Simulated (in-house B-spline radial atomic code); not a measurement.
Radial functions of Pu LIII (Pu52+), [Kr] 4d6. Method: non-relativistic Hartree-Fock, average of configuration, point nucleus. Calculated with a radial B-spline atomic code at the basis-set limit.

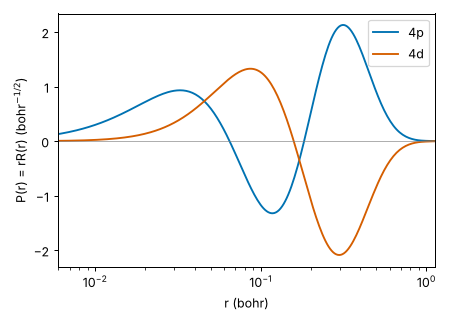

Relativity, left out here, matters for so heavy an element.

What are the mean radii of the orbitals shown?

4p 0.3192, 4d 0.3063 bohr.

Timing: the run behind this took 0.06 s of wall time on one thread (processor not recorded).
